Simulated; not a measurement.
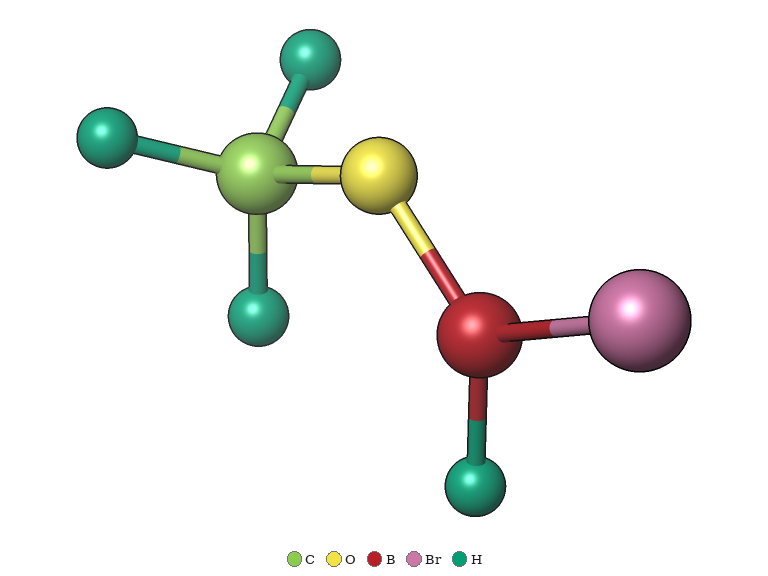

Every bond is drawn as one stick, whatever its order.

The computed structure is the end point of a PBE0-D4/def2-TZVP optimisation.

What does the picture show?

The molecule is CH4BBrO. As SMILES it reads `COBBr`. It has no ring. Among its groups: B–H bond. This geometry has Cs symmetry. Coordination: 1 C tetrahedral; 1 O bent; 1 B trigonal planar.

The parts below concern this one geometry. Atoms keep their numbers from picture to picture.

### Geometry

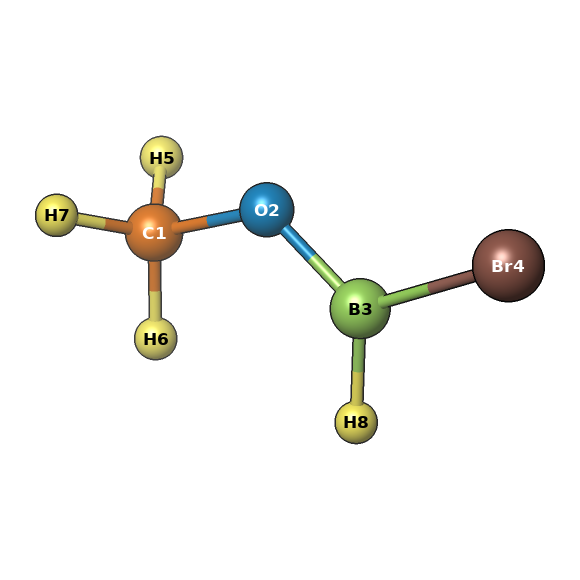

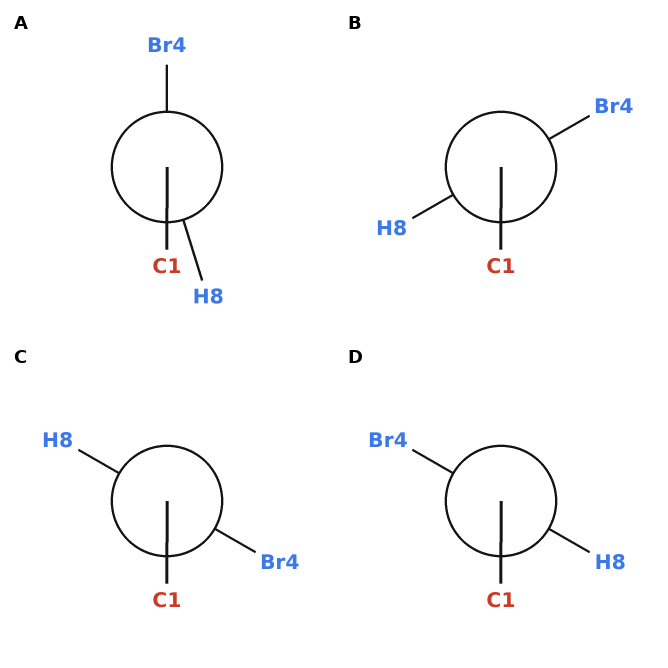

Distant atoms are faded towards the background colour. Bonds that would overlap in a projection are set slightly apart.

> Which Newman projection shows the view along O2–B3, with O2 in front?

A. The torsion angle C1–O2–B3–Br4 is 180°, antiperiplanar (anti).

### Vibrations

Harmonic vibrations computed with RKS PBE0-D4/def2-TZVP at a stationary point of the same level.

> How many vibrational modes are there, and where do they lie?

18 modes: 128, 158, 227, 325, 739, 842, 1009, 1103, 1186, 1192, 1389, 1488, 1492, 1506, 2635, 3050, 3135, 3143 cm⁻¹.

### Charges

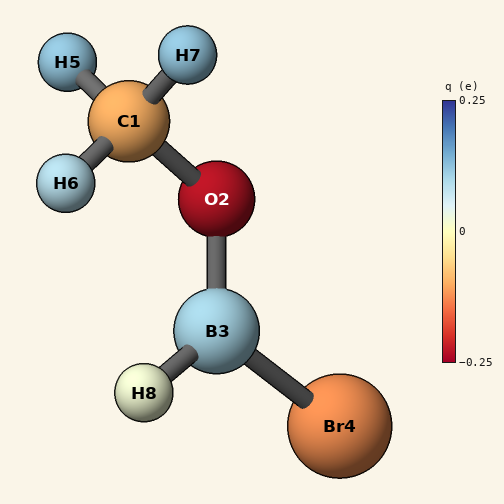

Atoms are coloured by their Mulliken charges. Level of theory: RKS B3LYP-D4/def2-TZVPP.

List the Mulliken charges.

```json
{"atom": "C1", "value (e)": "−0.10"}
{"atom": "O2", "value (e)": "−0.23"}
{"atom": "B3", "value (e)": "0.10"}
{"atom": "Br4", "value (e)": "−0.12"}
{"atom": "H5", "value (e)": "0.12"}
{"atom": "H6", "value (e)": "0.09"}
{"atom": "H7", "value (e)": "0.12"}
{"atom": "H8", "value (e)": "0.02"}
```

### Levels of theory compared

Program: an electronic-structure code.

At this fixed geometry, give dipole (D), HOMO energy (eV) at these levels: B3LYP-D4/def2-TZVPP; PBE-D4/def2-TZVPP; r2SCAN-D4/def2-TZVPP; ωB97M-V/def2-TZVPP.

| level | dipole (D) | HOMO energy (eV) |
| --- | --- | --- |
| B3LYP-D4/def2-TZVPP | 2.88 | −7.87 |
| PBE-D4/def2-TZVPP | 2.76 | −6.85 |
| r2SCAN-D4/def2-TZVPP | 2.87 | −7.17 |
| ωB97M-V/def2-TZVPP | 2.93 | −10.39 |

Mulliken values depend strongly on the basis set and can even reverse the polarity of a bond.

Wall-clock times with 8 atoms in the input: PBE-D4/def2-TZVPP single point, 1.1 s; B3LYP-D4/def2-TZVPP single point, 1.9 s; r2SCAN-D4/def2-TZVPP single point, 2.1 s; wB97M-V/def2-TZVPP single point, 4.8 s; PBE0-D4/def2-TZVP relaxation, 11 s; PBE0-D4/def2-TZVP vibrational analysis, 51 s. They ran on 2 threads (processor not recorded). Each time covers all that its run computed. The program was a development build.
